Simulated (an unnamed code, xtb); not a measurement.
## Ligand exchange: C2H3F + SiH3(SnH3) → C2H6Si + SnH3F

Species: C2H3F `C=CF`, singlet; SiH3(SnH3), singlet; C2H6Si (vinylsilane) `C=C[SiH3]`, singlet; SnH3F `[F][SnH3]`, singlet. The partners trade F for SiH3: C–F and Sn–SiH3 bonds give way to C–SiH3 and Sn–F.

Shapes, held fixed at every level: PBE0-D4/def2-TZVP. Programs: unnamed code, xtb 6.7.1, xtb 6.7.1 later snapshot. The zero-point and thermal change to 298 K, harmonic and unscaled (PBE0-D4/def2-TZVP), is -0.3 kJ/mol.

| level | kind | ΔH(298 K) (kJ/mol) | less CCSD(T)/def2-TZVPP | core time (sum over the molecules) |
| --- | --- | --- | --- | --- |
| GFN1-xTB | semi-empirical | -16.6 | +75.0 | – |
| r2SCAN-D4/def2-TZVPP | meta-GGA | -86.9 | +4.7 | 27 s |
| PBE0-D4/def2-TZVPP | global hybrid | -77.5 | +14.1 | 16 s |
| r2SCAN0-D4/def2-TZVPP | global hybrid | -85.1 | +6.5 | 27 s |
| wB97M-V/def2-TZVPP | range-separated hybrid | -91.7 | -0.1 | 65 s |
| B2PLYP/def2-TZVPP | double hybrid | -96.1 | -4.5 | 28 s |
| MP2/def2-SVP | perturbation theory | -92.8 | -1.2 | – |
| CCSD(T)/def2-TZVPP | coupled cluster or CI | -91.6 | 0.0 | 3.5 min |

The highest level, CCSD(T)/def2-TZVPP, gives ΔH(298 K) = -91.6 kJ/mol; the levels span -96.1 to -16.6. GFN1-xTB strays far from the other rows. The column of differences is taken from that level and isn't an error. No measured value is set beside it here. For atoms past krypton def2 sets carry core potentials with scalar relativity. Correlated rows may include outer-core shells of Sn, which these sets cover unevenly. Core time is wall time times threads, on shared x86 and Arm servers, and rough.

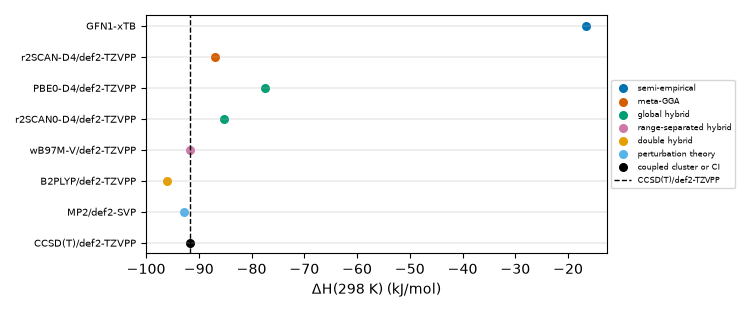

The values of the table, level by level.

Run times: 44 timed runs behind this, on 1 to 2 threads of various Arm Neoverse and Intel Xeon processors (where recorded). For example: PBE0-D4/def2-TZVP vibrational analysis in the unnamed code (4 runs, 5 to 9 atoms), 22 s to 2.1 min each on 2 threads. Each time covers all that its run computed. Some hosts were shared, and the unnamed code was a development build.
